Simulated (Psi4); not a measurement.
# CH6N2 (methylhydrazine) at B3LYP/cc-pVDZ

Aim: the energy change on altering one bond length of CH6N2 (methylhydrazine) at B3LYP/cc-pVDZ, from 2 runs. 

The calculation is run with Psi4 1.11.

## (1) Starting point

CH6N2 has 9 atoms, charge 0, and is taken as a singlet. SMILES: `CNN`. Geometry: relaxed at PBE0-D4/def2-TZVP. This is one conformer, not always the lowest.

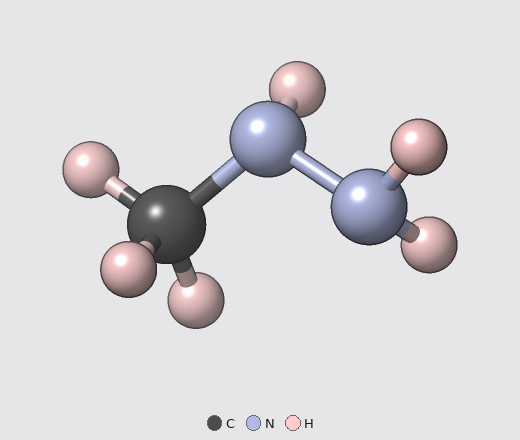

Viewed from a chosen angle; carbon dark grey, nitrogen light blue, hydrogen pink.

## (2) Energy and forces at B3LYP/cc-pVDZ

job.dat reads:

```
memory 1600 mb

molecule {
  0 1
  C     -1.19487383     1.46038035    -0.78782682
  N      1.16596102     0.32956824    -0.01322808
  N      0.73113504    -1.65936851     1.71058009
  H     -2.53109917     0.12037555    -1.65728981
  H     -0.79973210     2.96006700    -2.15145319
  H     -2.11441456     2.29223779     0.85925847
  H      2.12877648    -0.27741180    -1.55770124
  H      0.31161584    -3.31665832     0.83072360
  H      2.30263128    -1.90919030     2.76693699
  units au
  symmetry c1
  no_reorient
  no_com
}

set basis cc-pVDZ
set puream true
set e_convergence 1e-09
set d_convergence 1e-08
set scf_type pk
set dft_radial_points 99
set dft_spherical_points 590

energy_value, wavefunction = gradient("b3lyp", return_wfn=True)
oeprop(wavefunction, "MAYER_INDICES", "LOWDIN_CHARGES", "DIPOLE", title="B3LYP")
print_variables()
```

Command:

```sh
$ psi4 -n 1 job.dat job.out
```

job.out:

```text
[...]
  Running in c1 symmetry.
[...]
  Nuclear repulsion =   84.563479771098315
[...]
  Multiplicity = 1
[...]
  Nalpha       = 13
  Nbeta        = 13
[...]
    Number of basis functions: 72
[...]
   @RKS iter   1:  -150.88207784374316   -1.48702e-01   1.06827e-02 DIIS/ADIIS
[...]
   @RKS iter  11:  -151.17709323760042   -2.84217e-13   1.89262e-09 DIIS
[...]
    Orbital Energies [Eh]
    ---------------------
    Doubly Occupied:
       1A    -14.328504     2A    -14.324663     3A    -10.192909
       4A     -0.955539     5A     -0.775237     6A     -0.636930
       7A     -0.509421     8A     -0.486362     9A     -0.435187
      10A     -0.390746    11A     -0.371645    12A     -0.243934
      13A     -0.219935
[...]
  @RKS Final Energy:  -151.17709323760042
   => Energetics <=
    Nuclear Repulsion Energy =             84.5634797710983150
    One-Electron Energy =                -371.2207268297474911
    Two-Electron Energy =                 152.9025639126019200
    DFT Exchange-Correlation Energy =     -17.4224100915531288
    Empirical Dispersion Energy =           0.0000000000000000
    VV10 Nonlocal Energy =                  0.0000000000000000
    Total Energy =                       -151.1770932376004168
[...]
  -Total Gradient:
     Atom            X                  Y                   Z
    ------   -----------------  -----------------  -----------------
       1       -0.001511084371     0.000725053169     0.000528815127
       2       -0.004549087134    -0.005091604156    -0.005135203642
       3        0.007893112489    -0.004792782303    -0.005603008994
       4        0.005348381680     0.003868924640     0.003122055997
       5       -0.000805548832    -0.004786961418     0.004555255281
       6        0.003473541375    -0.002523434625    -0.005166940875
       7       -0.003509992160     0.002376434452     0.007244847548
       8        0.000214962732     0.007772984645     0.003523024461
       9       -0.006553864817     0.002451424894    -0.003069370567
[...]
 Multipole Moments:
 ------------------------------------------------------------------------------------
     Multipole            Electronic (a.u.)      Nuclear  (a.u.)        Total (a.u.)
 ------------------------------------------------------------------------------------
 L = 1.  Multiply by 2.5417464519 to convert [e a0] to [Debye]
 Dipole X            :         -5.1556675            5.4082072            0.2525397
 Dipole Y            :          0.1874530           -0.6768999           -0.4894469
 Dipole Z            :         -6.7065302            6.2449780           -0.4615522
 Magnitude           :                                                    0.7185854
[...]
```

It took 17 s on 1 thread of Intel Xeon 6975P-C (Granite Rapids), shared host; peak memory 0.81 GiB.

## (3) The distorted shape

input.dat reads:

```
memory 1.6 GB

molecule molecule1 {
  0 1
  C     -0.98510100     2.28907628    -0.34787212
  N      1.37573385     1.15826416     0.42672662
  N      0.94090787    -0.83067258     2.15053479
  H     -2.32132634     0.94907148    -1.21733511
  H     -0.58995927     3.78876293    -1.71149849
  H     -1.90464173     3.12093372     1.29921317
  H      2.33854931     0.55128413    -1.11774655
  H      0.31161584    -3.31665832     0.83072360
  H      2.51240411    -1.08049438     3.20689169
  units au
  symmetry c1
}

set puream true
set e_convergence 1e-09
set d_convergence 1e-08
set scf_type pk
set dft_radial_points 99
set dft_spherical_points 590

e, wfn = gradient('b3lyp/cc-pVDZ', return_wfn=True)
print_variables()
```

Command:

```sh
$ psi4 -i input.dat -o output.dat -n 1
```

output.dat:

```text
[...]
  Running in c1 symmetry.
[...]
  Nuclear repulsion =   82.793322992066848
[...]
  Multiplicity = 1
[...]
  Nalpha       = 13
  Nbeta        = 13
[...]
    Number of basis functions: 72
[...]
   @RKS iter   1:  -150.76287636097408   -2.14813e-01   1.10345e-02 DIIS/ADIIS
[...]
   @RKS iter  12:  -151.10932213936221   -1.93268e-12   3.30822e-09 DIIS
[...]
    Orbital Energies [Eh]
    ---------------------
    Doubly Occupied:
       1A    -14.358276     2A    -14.351575     3A    -10.201449
       4A     -0.958233     5A     -0.765525     6A     -0.640227
       7A     -0.512410     8A     -0.456483     9A     -0.425466
      10A     -0.382007    11A     -0.378081    12A     -0.247469
      13A     -0.230465
[...]
  @RKS Final Energy:  -151.10932213936221
   => Energetics <=
    Nuclear Repulsion Energy =             82.7933229920668481
    One-Electron Energy =                -367.5542403111091403
    Two-Electron Energy =                 150.9530745386881563
    DFT Exchange-Correlation Energy =     -17.3014793590080735
    Empirical Dispersion Energy =           0.0000000000000000
    VV10 Nonlocal Energy =                  0.0000000000000000
    Total Energy =                       -151.1093221393622059
[...]
 Multipole Moments:
 ------------------------------------------------------------------------------------
     Multipole            Electronic (a.u.)      Nuclear  (a.u.)        Total (a.u.)
 ------------------------------------------------------------------------------------
 L = 1.  Multiply by 2.5417464519 to convert [e a0] to [Debye]
 Dipole X            :          1.5144161           -1.1854257            0.3289904
 Dipole Y            :          0.2822689           -0.3406089           -0.0583401
 Dipole Z            :          1.0106384           -1.5084650           -0.4978266
 Magnitude           :                                                    0.5995578
[...]
  -Total Gradient:
     Atom            X                  Y                   Z
    ------   -----------------  -----------------  -----------------
       1        0.001351101345    -0.000496180234     0.000874045798
       2        0.000323480633     0.018853878188    -0.014574882209
       3        0.039753476638     0.041004711701     0.042245063296
       4        0.002875513305     0.004998022616     0.002456139702
       5       -0.001341945059    -0.004662847023     0.004175861115
       6        0.003038700485    -0.002128665511    -0.004728255731
       7       -0.007529496335    -0.001584554830     0.004555116770
       8       -0.023978672251    -0.069411550836    -0.039775342118
       9       -0.014492923314     0.013427302089     0.004771951494
[...]
```

It took 18 s on 1 thread of Intel Xeon 6975P-C (Granite Rapids), shared host; peak memory 0.8 GiB.

## (4) What came out

Level: B3LYP/cc-pVDZ.

```
                                                         quantity          value
                                        first shape: total energy  -151.17709 Eh
                                       first shape: dipole moment         1.83 D
                                         first shape: HOMO energy       -5.98 eV
                                         first shape: LUMO energy        1.47 eV
                                       first shape: HOMO–LUMO gap        7.46 eV
                            first shape: largest force on an atom     0.555 eV/Å
                                    distorted shape: total energy  -151.10932 Eh
                                   distorted shape: dipole moment         1.52 D
                                     distorted shape: HOMO energy       -6.27 eV
                                     distorted shape: LUMO energy       -0.68 eV
                                   distorted shape: HOMO–LUMO gap        5.59 eV
                        distorted shape: largest force on an atom     4.295 eV/Å
energy change with the N3–H8 bond stretched from 1.017 to 1.526 Å       1.844 eV
```

What this shows: With the N3–H8 bond stretched from 1.017 to 1.526 Å the energy rises by 1.84 eV (178 kJ/mol). The first shape isn't relaxed at this level, so the change isn't measured from a minimum. The largest force (first shape) is 0.56 eV/Å: the shape isn't a stationary point for this species at this level.
